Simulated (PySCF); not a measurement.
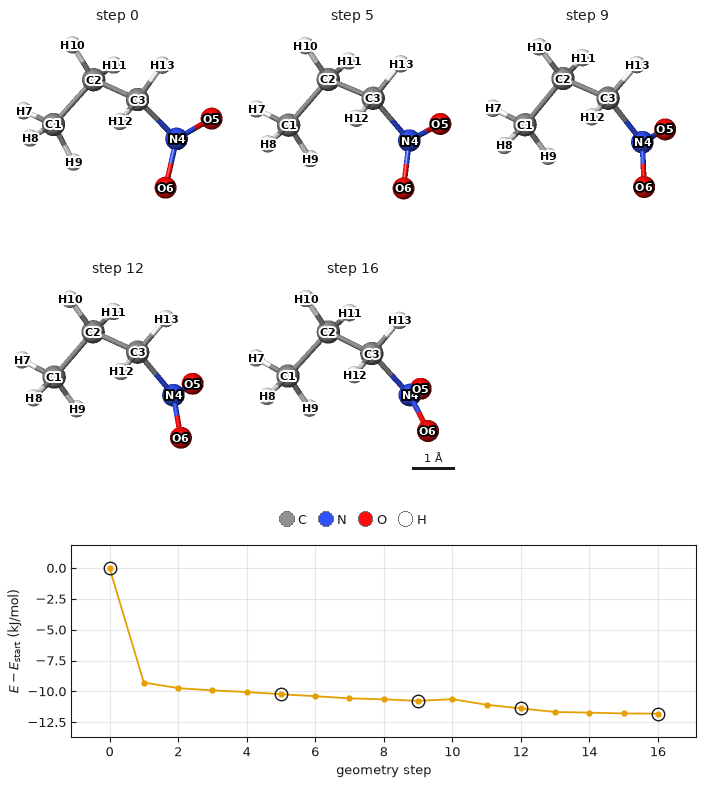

Frames of a relaxation of C$_{3}$H$_{7}$NO$_{2}$, marked on the history of the run. Style: ball-and-stick. Shown from a free direction.

The start comes from GFN2-xTB. Its atoms were then displaced at random by about 0.01 Å.

Computed with PBE0-D3(BJ)/def2-SVP geometry optimisation, gas phase (PySCF). 

### Describe the path.

O6 moves most after the best rigid fit: 0.96 Å. Largest moves by element: O 0.96 Å, H 0.33 Å, C 0.12 Å, N 0.10 Å. Among the contacts that change: C1–C2 1.491 → 1.520 Å, N4–O5 1.188 → 1.209 Å, C2–H10 1.082 → 1.103 Å, C2–C3 1.524 → 1.512 Å. Bond angles that change, for instance: C2–C3–N4 109.7° → 112.6°, H12–C3–H13 110.9° → 108.4°, C2–C1–H9 113.4° → 111.0°. Among other motions, groups turn about C3–N4 by about 50°. Over 16 geometry steps the energy falls by 11.8 kJ/mol. From step 0 to 5: O6 moves most (0.27 Å), energy −10.2 kJ/mol. From step 5 to 9: O5 moves most (0.32 Å), energy −0.54 kJ/mol. From step 9 to 12: O6 moves most (0.19 Å), energy −0.61 kJ/mol. From step 12 to 16: O6 moves most (0.35 Å), energy −0.43 kJ/mol.

```
step  E − E(0), kJ/mol
   0              0.00
   1             -9.28
   2             -9.73
   3             -9.92
   4            -10.05
   5            -10.23
   6            -10.39
   7            -10.56
   8            -10.64
   9            -10.77
  10            -10.63
  11            -11.09
  12            -11.38
  13            -11.67
  14            -11.72
  15            -11.79
  16            -11.80
```

Time and hardware: the PBE0-D3(BJ)/def2-SVP geometry optimisation behind this (13 atoms in its input) took 73 s (wall time) on one thread of Intel Xeon Platinum 8375C, with a peak memory of 0.52 GiB. The host was shared, so the time is rough.
